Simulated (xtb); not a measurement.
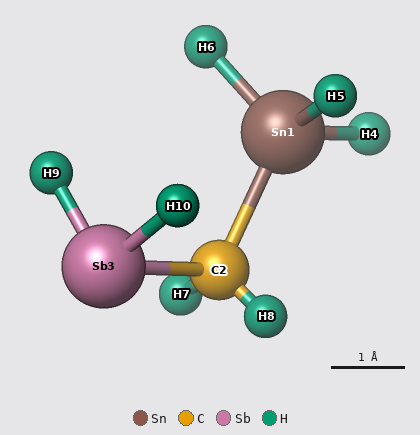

Figure 1. The starting structure (ball-and-stick view, seen at a tilt; atoms are numbered from 1 in the order of the input). Sticks mark near contacts. Bond lengths as drawn: C–H 0.94 to 1.07 Å, C–Sb 2.28 Å, C–Sn 2.10 Å, H–Sb 1.57 to 1.68 Å and H–Sn 1.64 to 1.70 Å.

# Run report: CH$_{7}$SbSn, geometry relaxation (part 1 of 3)

The run: geometry relaxation of CH$_{7}$SbSn. Method and program: GFN1-xTB (xtb 6.7.1).

The program's output:
```
* xtb version 6.7.1
   ID    Z sym.   atoms
    1   50 sn     1
    2    6 c      2
    3   51 sb     3
    4    1 h      4-10

           -------------------------------------------------
          |                Calculation Setup                |
           -------------------------------------------------

          program call               : xtb coord -o normal -c 0 --input input.inp --gfn 1
          coordinate file            : coord
          omp threads                :                     1

molecular fragmentation (1/2 indicates fragments):
1111121112
# atoms in fragment 1/2:     8     2
 fragment masses (1/2) :      257.52        2.02
CMA distance (Bohr)    :   2.102
constraining FC (au)   :  0.0500

           -------------------------------------------------
          |                 G F N 1 - x T B                 |
           -------------------------------------------------

      * Hamiltonian:
        H0-scaling (s, p, d)           1.850000    2.250000    2.000000
        zeta-weighting                 0.000000
      * Dispersion:
        s8                             2.400000
        a1                             0.630000
        a2                             5.000000
        s9                             0.000000
      * Repulsion:
        kExp                           1.500000
        rExp                           1.000000
      * Coulomb:
        alpha                          2.000000
        third order                    atomic
        anisotropic                    false
      * Halogen bond correction:
        rad-scale                      1.300000
        damping                        0.440000

          ...................................................
          :                      SETUP                      :
          :.................................................:
          :  # basis functions                  38          :
          :  # atomic orbitals                  36          :
          :  # shells                           22          :
          :  # electrons                        20          :
          :  # halogen bonds                     0          :
          :  max. iterations                   250          :
          :  Hamiltonian                  GFN1-xTB          :
          :  restarted?                      false          :
          :  GBSA solvation                  false          :
          :  PC potential                    false          :
          :  electronic temp.          300.0000000     K    :
          :  accuracy                    1.0000000          :
          :  -> integral cutoff          0.2500000E+02      :
          :  -> integral neglect         0.1000000E-07      :
          :  -> SCF convergence          0.1000000E-05 Eh   :
          :  -> wf. convergence          0.2000000E-04 e    :
          :  Broyden damping             0.4000000          :
          :  net charge                          0          :
          :  unpaired electrons                  0          :
          ...................................................

 iter      E             dE          RMSdq      gap      omega  full diag
   1    -10.8955232 -0.108955E+02  0.515E+00    5.15       0.0  T
   2    -10.9299913 -0.344681E-01  0.276E+00    4.94       1.0  T
   3    -10.9294475  0.543743E-03  0.199E+00    5.24       1.0  T
   4    -10.9409213 -0.114738E-01  0.138E-01    5.10       1.0  T
   5    -10.9411735 -0.252180E-03  0.331E-02    5.11       1.0  T
   6    -10.9411755 -0.207528E-05  0.660E-03    5.11       4.8  T
   7    -10.9411756 -0.335278E-07  0.143E-03    5.11      22.2  T
   8    -10.9411756 -0.193778E-07  0.405E-04    5.11      78.1  T
   9    -10.9411756 -0.689889E-09  0.789E-05    5.11     401.0  T
  10    -10.9411756 -0.564349E-11  0.776E-06    5.11    4073.5  T

   *** convergence criteria satisfied after 10 iterations ***

         #    Occupation            Energy/Eh            Energy/eV
      -------------------------------------------------------------
         1        2.0000           -0.9114294             -24.8013
       ...           ...                  ...                  ...
         4        2.0000           -0.5106062             -13.8943
         5        2.0000           -0.4754966             -12.9389
         6        2.0000           -0.4638840             -12.6229
         7        2.0000           -0.4598416             -12.5129
         8        2.0000           -0.4518814             -12.2963
         9        2.0000           -0.4397857             -11.9672
        10        2.0000           -0.4036852             -10.9848 (HOMO)
        11                         -0.2157898              -5.8719 (LUMO)
        12                         -0.1978664              -5.3842
        13                         -0.1702252              -4.6321
        14                         -0.1555690              -4.2332
        15                         -0.1373909              -3.7386
       ...                                ...                  ...
        36                          1.4325234              38.9809
      -------------------------------------------------------------
                  HL-Gap            0.1878954 Eh            5.1129 eV
             Fermi-level           -0.3097375 Eh           -8.4284 eV

 SCC (total)                   0 d,  0 h,  0 min,  0.009 sec
 SCC setup                      ...        0 min,  0.000 sec (  1.303%)
 Dispersion                     ...        0 min,  0.000 sec (  0.363%)
 classical contributions        ...        0 min,  0.000 sec (  0.163%)
 integral evaluation            ...        0 min,  0.002 sec ( 25.646%)
 iterations                     ...        0 min,  0.003 sec ( 27.264%)
 molecular gradient             ...        0 min,  0.004 sec ( 43.490%)
 printout                       ...        0 min,  0.000 sec (  1.689%)

         :::::::::::::::::::::::::::::::::::::::::::::::::::::
         ::                     SUMMARY                     ::
         :::::::::::::::::::::::::::::::::::::::::::::::::::::
         :: total energy             -10.833274693209 Eh    ::
         :: gradient norm              0.236372097822 Eh/a0 ::
         :: HOMO-LUMO gap              5.112892818541 eV    ::
         ::.................................................::
         :: SCC energy               -10.941175584090 Eh    ::
         :: -> electrostatic           0.008600546143 Eh    ::
         :: repulsion energy           0.111493562716 Eh    ::
         :: dispersion energy         -0.003592671835 Eh    ::
         :: halogen bond corr.         0.000000000000 Eh    ::
         :: add. restraining           0.000000000000 Eh    ::
         :: total charge              -0.000000000000 e     ::
         :::::::::::::::::::::::::::::::::::::::::::::::::::::

      -----------------------------------------------------------
     |                       L-ANC optimizer                     |
      -----------------------------------------------------------
          low memory version by Sebastian Ehlert

          ...................................................
          :                      SETUP                      :
          :.................................................:
          :   energy convergence        0.5000000E-05 Eh    :
          :   grad. convergence         0.1000000E-02 Eh/a0 :
          :   optimization log               true           :
          :   writing optlog all                1     steps :
          :   Hessian reset                    20     steps :
          :   maximium step len.        1.0000000     a0    :
          :   LBFGS images                     20           :
          ...................................................
 * calculating model hessian...
Using Lindh-Hessian (1995)
 Shifting diagonal of input Hessian by    1.1891979132778943E-002
 Lowest  eigenvalues of input Hessian
    0.010000    0.011875    0.000000    0.000000    0.000000    0.000000
    0.000000    0.000000    0.012267    0.013464    0.013543    0.013847
    0.014151    0.015119    0.015177    0.015683    0.017023    0.018158
 Highest eigenvalues
    0.239494    0.269507    0.309397    0.329284    0.976104    1.440744

........................................................................
.............................. CYCLE    1 ..............................
........................................................................

 iter      E             dE          RMSdq      gap      omega  full diag
   1    -10.9308813 -0.109309E+02  0.396E-01    5.31       0.0  T
   2    -10.9313586 -0.477251E-03  0.122E-01    5.34       1.0  T
   3    -10.9313865 -0.279119E-04  0.600E-02    5.37       1.0  T
   4    -10.9313930 -0.655062E-05  0.187E-02    5.36       1.7  T
   5    -10.9313938 -0.760526E-06  0.591E-03    5.36       5.3  T
   6    -10.9313939 -0.972819E-07  0.158E-03    5.36      20.0  T
   7    -10.9313939 -0.512983E-08  0.136E-04    5.36     232.3  T
   8    -10.9313939 -0.487592E-10  0.154E-05    5.36    2049.1  T
     SCC iter.                  ...        0 min,  0.002 sec
     gradient                   ...        0 min,  0.006 sec
 * total energy  :   -10.8606811 Eh     change       -0.2740639E-01 Eh
   gradient norm :     0.0308455 Eh/a0  converged?    E=F G=F D=F
   step length   :     0.3461752 a0

........................................................................
.............................. CYCLE    2 ..............................
........................................................................

 iter      E             dE          RMSdq      gap      omega  full diag
   1    -10.9236467 -0.109236E+02  0.748E-02    5.42       0.0  T
   2    -10.9236938 -0.470925E-04  0.455E-02    5.40       1.0  T
   3    -10.9236976 -0.382158E-05  0.195E-02    5.40       1.6  T
   4    -10.9236980 -0.447627E-06  0.115E-02    5.40       2.8  T
   5    -10.9236984 -0.363890E-06  0.256E-03    5.40      12.4  T
   6    -10.9236984 -0.187191E-07  0.347E-04    5.40      91.0  T
   7    -10.9236984 -0.417693E-09  0.357E-05    5.40     885.1  T
   8    -10.9236984 -0.470202E-11  0.235E-06    5.40   13435.9  T
     SCC iter.                  ...        0 min,  0.002 sec
     gradient                   ...        0 min,  0.004 sec
 * total energy  :   -10.8608482 Eh     change       -0.1671320E-03 Eh
   gradient norm :     0.0160403 Eh/a0  converged?    E=F G=F D=F
   step length   :     0.2876762 a0

........................................................................
.............................. CYCLE    3 ..............................
........................................................................

 iter      E             dE          RMSdq      gap      omega  full diag
   1    -10.9271566 -0.109272E+02  0.571E-02    5.33       0.0  T
   2    -10.9271821 -0.254137E-04  0.354E-02    5.35       1.0  T
   3    -10.9271886 -0.650745E-05  0.140E-02    5.34       2.3  T
   4    -10.9271890 -0.427099E-06  0.497E-03    5.35       6.4  T
   5    -10.9271890 -0.706098E-08  0.171E-03    5.35      18.5  T
   6    -10.9271890 -0.357731E-08  0.231E-04    5.35     136.8  T
   7    -10.9271890 -0.211383E-09  0.211E-05    5.35    1501.0  T
   8    -10.9271890 -0.206590E-11  0.194E-06    5.35   16266.5  T
     SCC iter.                  ...        0 min,  0.002 sec
     gradient                   ...        0 min,  0.004 sec
 * total energy  :   -10.8617690 Eh     change       -0.9208279E-03 Eh
   gradient norm :     0.0061611 Eh/a0  converged?    E=F G=F D=F
   step length   :     0.1805548 a0

........................................................................
.............................. CYCLE    4 ..............................
........................................................................

 iter      E             dE          RMSdq      gap      omega  full diag
   1    -10.9267637 -0.109268E+02  0.836E-02    5.38       0.0  T
   2    -10.9268045 -0.407882E-04  0.281E-02    5.37       1.1  T
   3    -10.9268094 -0.487038E-05  0.151E-02    5.38       2.1  T
   4    -10.9268109 -0.156965E-05  0.384E-03    5.38       8.2  T
   5    -10.9268109  0.317234E-09  0.125E-03    5.38      25.3  T
   6    -10.9268109 -0.449550E-08  0.212E-04    5.38     149.5  T
   7    -10.9268109 -0.152086E-09  0.254E-05    5.38    1247.3  T
   8    -10.9268109 -0.206413E-11  0.405E-06    5.38    7815.8  T
     SCC iter.                  ...        0 min,  0.002 sec
     gradient                   ...        0 min,  0.004 sec
 * total energy  :   -10.8613780 Eh     change        0.3910145E-03 Eh
   gradient norm :     0.0108640 Eh/a0  converged?    E=F G=F D=F
   step length   :     0.2182847 a0

........................................................................
.............................. CYCLE    5 ..............................
........................................................................
```

Time and hardware: the xtb run behind this (10 atoms in its input) took 0.14 s on one thread of Intel Xeon at 2.7 GHz. The command was `xtb coord -o normal -c 0 --input input.inp --gfn 1 | tee xtb.out`. The host was shared, so the time is rough.
